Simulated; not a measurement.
**CuF3···C2H3N (charge −1, doublet): density, localisation and related maps**

Input

```
crystal:
  periodic: [false, false, false]
  atoms:
    - {symbol: Cu, position_ang: [0.008930, 1.928459, 1.055788]}
    - {symbol: F, position_ang: [1.735618, 1.366242, 0.679386]}
    - {symbol: F, position_ang: [0.015598, 3.441249, 2.115062]}
    - {symbol: F, position_ang: [-1.722872, 1.380788, 0.681740]}
    - {symbol: N, position_ang: [-0.012828, -2.596670, -2.504761]}
    - {symbol: C, position_ang: [-0.009181, -1.915706, -1.551123]}
    - {symbol: C, position_ang: [-0.004726, -1.073178, -0.367141]}
    - {symbol: H, position_ang: [-0.006614, -1.700069, 0.545564]}
    - {symbol: H, position_ang: [-0.897488, -0.411830, -0.326605]}
    - {symbol: H, position_ang: [0.893571, -0.419286, -0.327909]}
basis:
  gaussian: {orbitals: def2-TZVPD, initial_orbitals: start.molden}
total_charge: -1
magnetization: {spin_polarized: true, initial_magnetization: 1}
hamiltonian: {xc: pbe0, dispersion: d4}
scf: {omitted_lower_state_checks: [starts]}
output: {orbitals: {seedname: orbitals}}
```

Run with:

```sh
dft run in.yaml --threads 4 --pin off --events-out ev --progress --plain --max-ram 4787MiB
```

Geometry: PBE-D4/def2-SVPD.

Computed with an electronic-structure code, UKS PBE0-D4/def2-TZVPD.

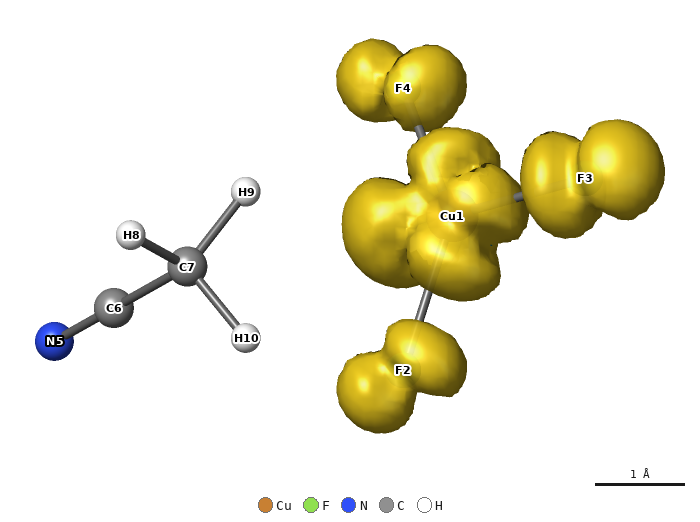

Figure 1. Isosurfaces of the spin density at +0.015 (yellow) and −0.015 e/Å³ (cyan), seen at a tilt.

Where is the unpaired spin?

Answer. The unpaired spin (1 electron) lies mostly on Cu1 (about 0.8) and F3 (about 0.1), in electrons by Hirshfeld's partition.

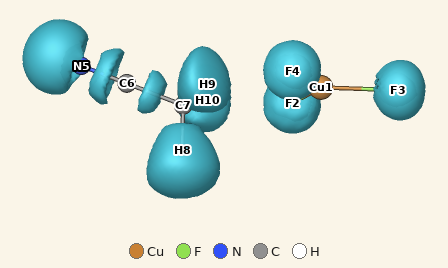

Figure 2. Isosurface of the electron localisation function at 0.8 (cyan), seen from one side. Core shells and regions of very low density are left out.

Identify the bonds, lone pairs and shells in this picture.

Answer. The surface consists of one region between bonded C–C atoms (shared pairs), one region between bonded C–N atoms (shared pairs), three regions around hydrogen nuclei, one lobe on N, pointing away from the bonds (non-bonding electrons) and three regions wrapped around F (the valence shell of each). Profiles from the grid: Cu1···H10 (2.87 Å): the ELF dips to about 0.05 between them. C–N (1.17 Å): the ELF peaks at about 0.85 between the atoms (a short, multiple covalent bond).

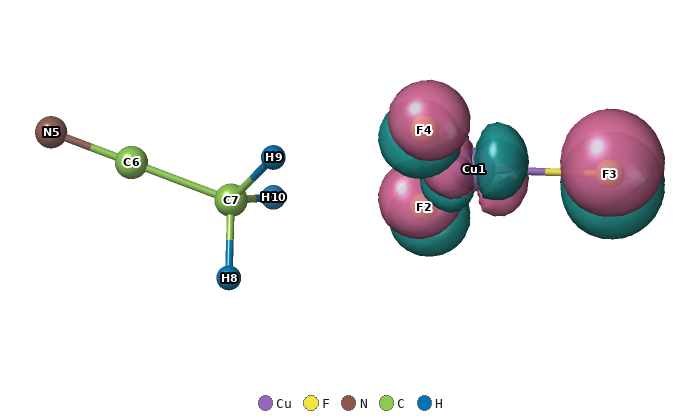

Figure 3. The HOMO (β) at ±0.15 Å⁻³ᐟ² (teal and pink are the two phases), seen from one side.

Describe this orbital and give its energy.

Answer. It lies mainly on F3 (about 40 %), Cu1 (about 30 %), F2 (about 15 %) and F4 (about 15 %). Its energy is −4.42 eV.

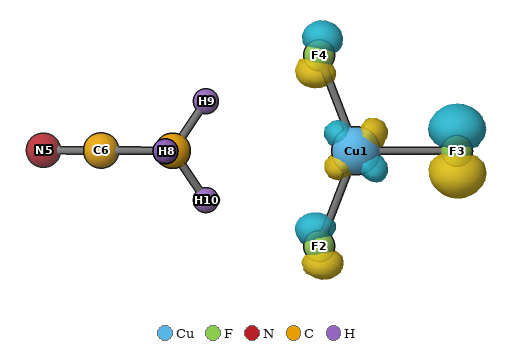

Figure 4. The HOMO (α) at ±0.3 Å⁻³ᐟ² (yellow and cyan are the two phases), seen across its widest extent.

What is the character of this orbital?

Answer. It lies mainly on F3 (about 45 %), Cu1 (about 30 %), F2 (about 15 %) and F4 (about 15 %). Its energy is −4.61 eV.

Timing: the PBE0-D4/def2-TZVPD single point behind this (10 atoms in its input) took 51 s of wall time on 4 threads of Arm Neoverse V2. The host was shared, so the time is rough. The program was a development build.
